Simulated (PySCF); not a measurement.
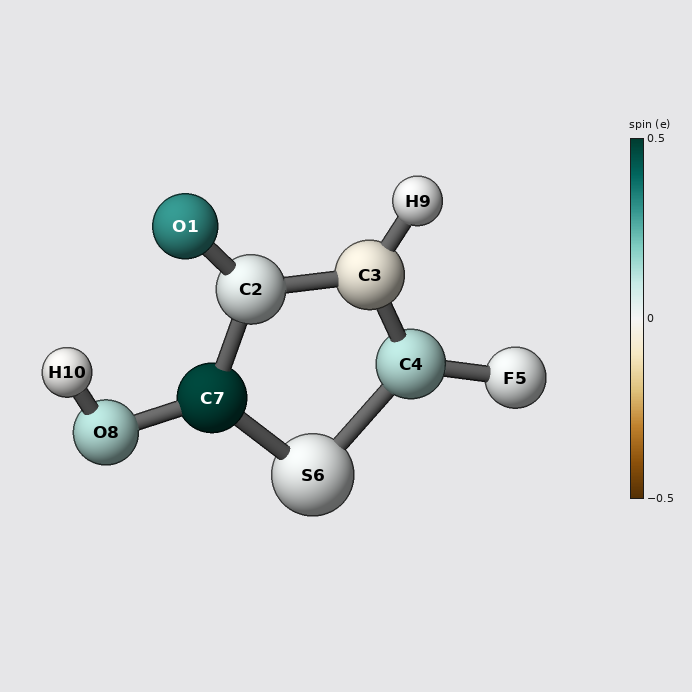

Atoms are coloured by their Mulliken spin populations. Charge 0, doublet. The geometry was computed by an optimisation with GFN2-xTB. No frequency run is at hand to confirm it as a minimum. Method: UKS B3LYP, pcH-1 on C F H O S, non-relativistic (PySCF 2.14.0).

List the Mulliken spin populations.

```json
{"atom": "O1", "value (e)": "0.30"}
{"atom": "C2", "value (e)": "0.02"}
{"atom": "C3", "value (e)": "−0.04"}
{"atom": "C4", "value (e)": "0.11"}
{"atom": "F5", "value (e)": "0.01"}
{"atom": "S6", "value (e)": "0.01"}
{"atom": "C7", "value (e)": "0.47"}
{"atom": "O8", "value (e)": "0.12"}
{"atom": "H9", "value (e)": "0.00"}
{"atom": "H10", "value (e)": "−0.01"}
```

Mulliken values depend strongly on the basis set.

Time and hardware: the PySCF run behind this (10 atoms in its input) took 67 s of wall time on one thread of Arm Neoverse V2, with a peak memory of 0.89 GiB. The host was shared, so the time is rough.
